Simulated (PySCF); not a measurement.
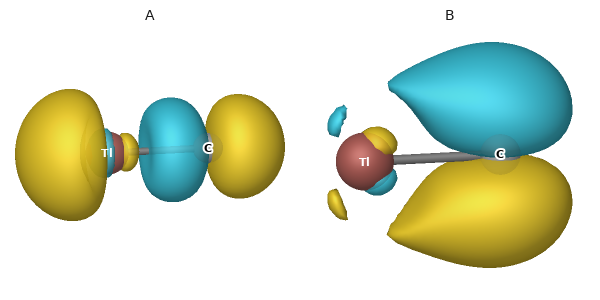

TlC (quartet). Two frontier α-spin orbitals, each drawn at the value that holds 80 % of its norm (yellow and cyan are the two phases), in no order; of a degenerate pair one member is drawn.

Core potentials replace the inner electrons of Tl.

Level of theory: PBE0/cc-pVDZ(-PP), non-relativistic Hamiltonian with scalar-relativistic core potentials where named, at a bond length of 2.298 Å in PySCF.

### Name the orbitals and rank them from lowest to highest energy.

Orbital B: π, occupied in this spin, −6.07 eV; mainly on C (85 %).
Orbital A: σ, occupied in this spin, −5.92 eV; shared between the atoms (Tl 40 %, C 60 %).
